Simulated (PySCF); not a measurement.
## Run report: SiH2OF (charge +1), single-point calculation

The run: single-point calculation of SiH2OF, charge +1. Method and program: M06-2X/STO-3G, RKS (PySCF 2.14.0).

The geometry is that of the parent species in another charge or spin state. The geometry comes from this level: PBE0-D4/def2-TZVP.

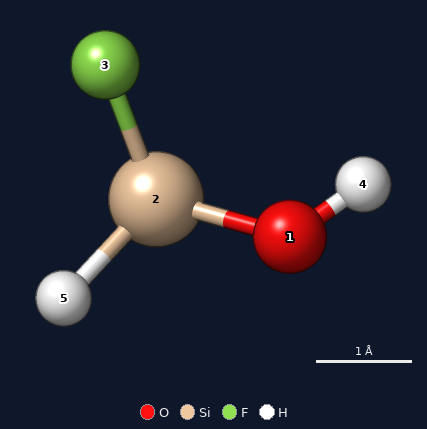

Figure 1. The input geometry (ball-and-stick view, seen at an oblique angle; atoms are numbered from 1 in the order of the input).

Key numbers:

| quantity | value |
| --- | --- |
| outcome | converged |
| total energy | −459.659964 hartree |
| basis functions | 21 |
| HOMO | −15.73 eV |
| LUMO | −7.68 eV |
| hardware | 1 thread of Arm Neoverse V1, 24 GiB of memory available, shared host |
| wall time | 5.1 s |
| peak memory | 0.21 GiB |

Also noted for this run: dipole of an ion depends on the origin.

The input (job.py):
```python
from pyscf import gto, dft

system = gto.Mole()
system.atom = 'input.xyz'
system.charge = 1
system.verbose = 3
system.spin = 0
system.max_memory = 1860
system.basis = 'sto-3g'
system.build()

mf = dft.RKS(system)
mf.xc = 'm06-2x'
mf.conv_tol = 1e-10
mf.grids.level = 5
mf.kernel()
if not mf.converged:
    mf = mf.newton().run(mf.mo_coeff, mf.mo_occ)

etot = mf.e_tot
print('E(%s) = %.9f' % ('M06-2X', etot))
```

File input.xyz:
```
5

O     -0.615200    -0.884600    -0.276300
Si     0.283900     0.245700     0.493100
F      0.207000     1.646500    -0.283100
H     -1.564500    -0.765100    -0.338000
H      1.688800    -0.242600     0.404400
```

Run as:
```bash
OMP_NUM_THREADS=1 python job.py
```

What the program printed:
```
converged SCF energy = -459.659964068124
E(M06-2X) = -459.659964068
```

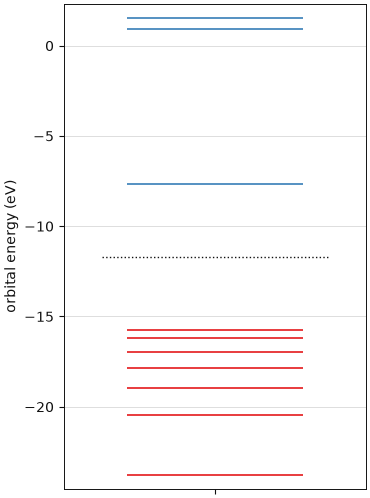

Figure 2. Orbital energies near the frontier; the dotted line parts filled from empty levels, and levels within 0.02 eV of each other stand side by side. Highest filled −15.73 eV, lowest empty −7.68 eV, 8.05 eV apart.
